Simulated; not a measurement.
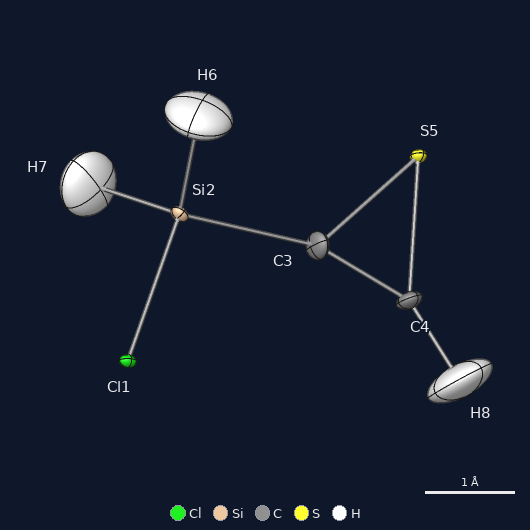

Displacement ellipsoids at the 50 % level, enlarged 1.5 times, from the internal vibrations of the free molecule (harmonic, no overall translation or rotation; no half-axis is drawn under 0.075 Å). Vibrations computed with RKS PBE0-D4/def2-TZVP. Temperature: 0 K (zero-point motion alone).

Which atom has the largest mean-square displacement?

Answer. H8, with U_eq = 0.0247 Å².

Does H8 move more along its bond or across it?

Answer. Across it: the root-mean-square amplitude is 0.081 Å along the bond and up to 0.200 Å across, since bending and torsion are softer than stretching.

List U_eq and the three principal root-mean-square amplitudes for each kind of atom.

| atom | U_eq (Å²) | rms amplitudes (Å) |
| --- | --- | --- |
| Cl1 | 0.0014 | 0.024, 0.037, 0.046 |
| Si2 | 0.0016 | 0.029, 0.044, 0.046 |
| C3 | 0.0047 | 0.042, 0.070, 0.087 |
| C4 | 0.0040 | 0.041, 0.064, 0.078 |
| S5 | 0.0016 | 0.028, 0.041, 0.050 |
| H6, H7 | 0.0215 | 0.094, 0.162, 0.172 |
| H8 | 0.0247 | 0.080, 0.166, 0.200 |

Time and hardware: a run of the PBE0-D4/def2-TZVP vibrational analysis behind this (8 atoms in its input) took 3.8 min of wall time on 2 threads of Arm Neoverse V1. Launch command: `dft run in.yaml --threads 2 --pin off --events-out ev --progress --plain --max-ram 4352MiB`. The host was shared, and the program was a development build.
